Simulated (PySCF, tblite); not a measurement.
# C4H6FGaO2: infrared bands, NMR shifts, spin-spin couplings and electronic excitations in gas and solvents, part 3 of 3

tblite 0.8.0 and PySCF 2.14.0. Atoms count from 0. The steps go on from the part before.

## Step 10: Ultraviolet spectrum: PBE0/def2-SVPD in acetonitrile

The job: settings as JSON, then the geometry in Å.

```
{"job": {"kind": "uv", "xc": "PBE0", "basis": "def2-SVPD", "solvent": "acetonitrile", "nstates": 6, "ntriplets": 0}, "charge": 0, "multiplicity": 1}
F      1.545380     1.811553     0.095180
C      2.295173     0.665385    -0.122730
Ga     1.069864    -0.891475    -0.225109
O     -0.355088    -0.342741    -1.450661
C     -1.502468     0.052555    -1.098120
C     -2.009025     0.113071     0.203054
C     -1.274361    -0.282752     1.323597
O     -0.092657    -0.731711     1.338975
H      3.022267     0.557910     0.701829
H      2.877224     0.795731    -1.052194
H      1.371361    -2.405538    -0.462709
H     -2.165538     0.374144    -1.922133
H     -3.025037     0.479045     0.349126
H     -1.765182    -0.210695     2.311343
```

With the program's defaults for keys left out, this is: TDDFT PBE0/def2-SVPD, vertical, IEF-PCM acetonitrile (non-equilibrium linear response), core orbitals frozen in the response.

What it wrote:

```text
coarse grid: 58632 points
cycle   1  E = -2329.8297571313  dE =  5.596e-01  |g| = 9.976e-01  |ddm| = 6.112e+00
cycle   2  E = -2329.4947744205  dE =  3.350e-01  |g| = 1.685e+00  |ddm| = 3.839e+00
cycle   3  E = -2329.9902854004  dE = -4.955e-01  |g| = 2.016e-01  |ddm| = 2.488e+00
cycle   4  E = -2329.9980517129  dE = -7.766e-03  |g| = 5.799e-02  |ddm| = 4.044e-01
cycle   5  E = -2329.9985891218  dE = -5.374e-04  |g| = 1.069e-02  |ddm| = 1.004e-01
cycle   6  E = -2329.9986067749  dE = -1.765e-05  |g| = 5.159e-03  |ddm| = 2.337e-02
cycle   7  E = -2329.9986111500  dE = -4.375e-06  |g| = 6.230e-04  |ddm| = 5.059e-03
final grid: 124376 points
cycle   8  E = -2329.9986105617  dE = -1.054e-07  |g| = 7.290e-04  |ddm| = 1.199e-02
cycle   9  E = -2329.9986104955  dE =  6.624e-08  |g| = 9.770e-04  |ddm| = 1.786e-03
cycle  10  E = -2329.9986106485  dE = -1.530e-07  |g| = 1.043e-04  |ddm| = 9.499e-04
cycle  11  E = -2329.9986106507  dE = -2.184e-09  |g| = 2.571e-05  |ddm| = 1.660e-04
cycle  12  E = -2329.9986106508  dE = -1.000e-10  |g| = 8.336e-06  |ddm| = 5.245e-05
converged SCF energy = -2329.9986106508

Static polarisability (au): isotropic 110.294, principal 91.423 119.178 120.280

Singlet excitations
state   eV       nm        f      main configurations
  1   4.2325    292.9   0.06420   H->L 0.94
  2   4.4677    277.5   0.00126   H-2->L 0.99
  3   5.1894    238.9   0.13725   H-1->L 0.91
  4   5.7695    214.9   0.01381   H-3->L 0.86, H-5->L 0.09
  5   6.3952    193.9   0.01910   H->L+1 0.93
  6   6.6266    187.1   0.00163   H->L+2 0.95
```

Run time: 1.8 min. Hardware: 1 thread of Intel Xeon at 2.50GHz, shared host; peak memory 1.1 GiB.

Key values: HOMO -7.10 eV, LUMO -1.99 eV; lowest singlet 4.23 eV.

## Step 11: Run by run: NMR shifts

Shifts (ppm) of some atoms, chosen among heavy atoms and hydrogens apart, with basis size and wall time:

```tsv
run	C4	C6	H12	H10	Ga2	O3	O7	functions	time
PBE0/pcSseg-1	190.1	190.0	5.27	4.81	208	316.1	315.1	190	88 s
PBE0/pcSseg-1 in acetonitrile	193.5	193.4	5.70	4.52	181	312.2	311.3	190	88 s
PBE0/pcSseg-1 in cyclohexane	191.4	191.3	5.43	4.69	195	314.6	313.6	190	80 s
```

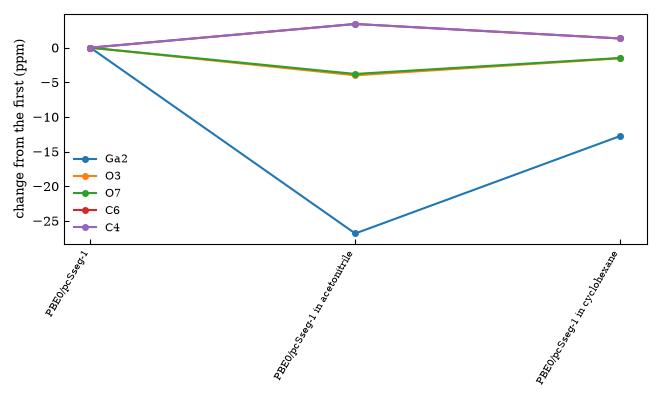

How five of the tabulated atoms move from run to run.

The continuum's effect on the ground state:

```tsv
solvent	ε	polarisation energy (Eh)	μ (D)
cyclohexane	2.02	-0.0041	2.08
acetonitrile	35.69	-0.0112	2.31
```

## Step 12: Comparing the runs: electronic excitations

Excitations and ground-state properties, with basis size and wall time:

```tsv
run	lowest singlet (eV)	brightest (eV)	f	gap (eV)	α (Å³)	μ (D)	functions	time
PBE0/def2-SVPD	4.10	5.15	0.127	4.99	12.14	1.89	235	8.3 min
PBE0/def2-SVPD in acetonitrile	4.23	5.19	0.137	5.11	16.34	2.34	235	1.8 min
```

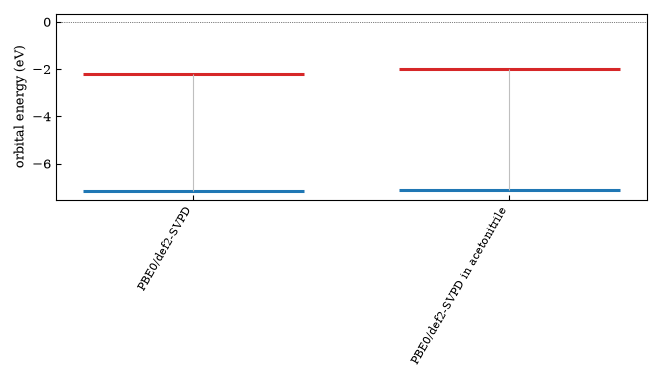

HOMO (blue) and LUMO (red) run by run.

## Step 13: What came out

This closing draws on all 3 parts.

```
                                            quantity                                   value
           strongest single infrared mode (GFN2-xTB)                   1477 cm⁻¹, 517 km/mol
                        zero-point energy (GFN2-xTB)                           54.9 kcal/mol
                                         point group                                      Cs
                rotational constants (main isotopes)                    2.10, 1.23, 1.17 GHz
              ¹³C shifts against TMS (PBE0/pcSseg-1)           190.1, 190.0, 106.6, 79.5 ppm
               ¹H shifts against TMS (PBE0/pcSseg-1)  8.12, 8.12, 5.27, 4.81, 4.62, 4.62 ppm
            ¹⁹F shifts against CFCl3 (PBE0/pcSseg-1)                              -309.8 ppm
           ⁷¹Ga shifts against GaH4- (PBE0/pcSseg-1)                                 208 ppm
              ¹⁷O shifts against H2O (PBE0/pcSseg-1)                        316.1, 315.1 ppm
largest coupling of the table (B3LYP/pcSseg-1+pcJ-1)                ¹J(F,C) F0–C1, -244.9 Hz
                     lowest singlet (PBE0/def2-SVPD)             4.10 eV (302 nm), f = 0.031
            brightest single state of those computed             state 3, 5.15 eV, f = 0.127
                                      lowest triplet                                 2.88 eV
                   vertical ionisation energy (ΔSCF)                                 8.95 eV
                   vertical electron affinity (ΔSCF)                                 0.32 eV
                           range of the shift of Ga2                          181 to 208 ppm
                         range of the lowest singlet                         4.10 to 4.23 eV
```

Over 105 steps the energy fell by 0.931 eV; of the close pairs, O3–C4 changed most, 1.388 to 1.266 Å (GFN2-xTB). No mode is imaginary among the 36: a minimum at this level. The strongest single mode, at 1477 cm⁻¹, moves mainly C5. Unscaled tight-binding wavenumbers are off by several per cent, some by more. Its intensities can rank the bands wrongly. Over 12 steps the energy fell by 0.235 eV; of the close pairs, C1–Ga2 changed most, 2.055 to 1.984 Å (PBE0/def2-SVP). No frequency check was run at this level, so the end point may be a saddle. In the run at B3LYP/pcSseg-1+pcJ-1, the largest coupling of the table is F0–C1, -244.9 Hz, of which the Fermi-contact term gives -309.5 Hz. Couplings across rotatable bonds belong to this one conformer; where others are populated, the observed values are averages. The first singlet state (HOMO→LUMO 0.93) lies at 4.10 eV and is weak; of the 10 states computed, the strongest absorption comes from state 3 at 5.15 eV (the last state computed is bright too, and its partners may lie past the list). The lowest triplet lies 1.22 eV below the lowest singlet (triplets in Tamm-Dancoff, singlets in full TDDFT). The continuum holds electrostatics alone: no hydrogen bonds to the solvent, and the gas-phase geometry is kept. The lowest singlet runs from 4.10 eV (PBE0/def2-SVPD) to 4.23 eV (PBE0/def2-SVPD in acetonitrile), while the orbital gap spans 4.99 to 5.11 eV. The lowest state need not be the same one in every run. The runs solved for a few states only, so the brightest column depends on that window. Spin-orbit coupling is left out, which matters for shieldings and couplings at and beside the heavy atoms.
